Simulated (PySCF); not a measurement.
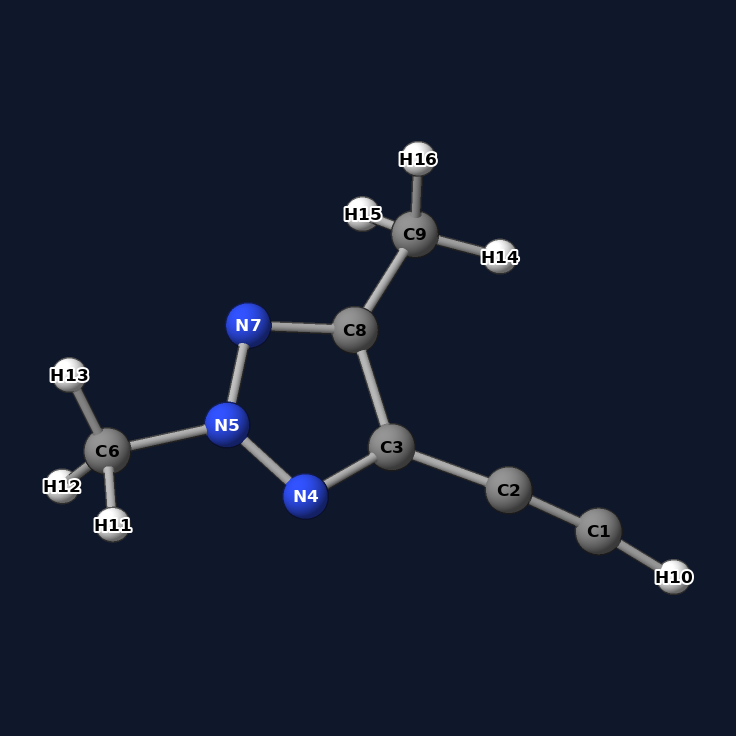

The questions are on isotropic NMR shieldings of the C atoms. Geometry: a frame of a GFN2-xTB molecular-dynamics simulation, not a minimum. Method: GIAO PBE0/pcSseg-1 NMR shielding, non-relativistic, gas phase (PySCF 2.14.0).

Which C atom is the most shielded (lowest chemical shift)?

Answer. C9 (177.1 ppm).

Which C atom is the least shielded (highest chemical shift)?

Answer. C8 (25.9 ppm).

How wide is the range of C shifts?

Answer. 151.2 ppm.

Give the isotropic NMR shieldings of the C atoms atom by atom.

```json
{"atom": "C1", "σ (ppm)": "91.4"}
{"atom": "C2", "σ (ppm)": "102.0"}
{"atom": "C3", "σ (ppm)": "54.2"}
{"atom": "C6", "σ (ppm)": "138.9"}
{"atom": "C8", "σ (ppm)": "25.9"}
{"atom": "C9", "σ (ppm)": "177.1"}
```

The PBE0/pcSseg-1 NMR shielding run behind this (16 atoms in its input) took 19 s of wall time on one thread of Arm Neoverse V2, with a peak memory of 0.86 GiB. The host was shared, so the time is rough.
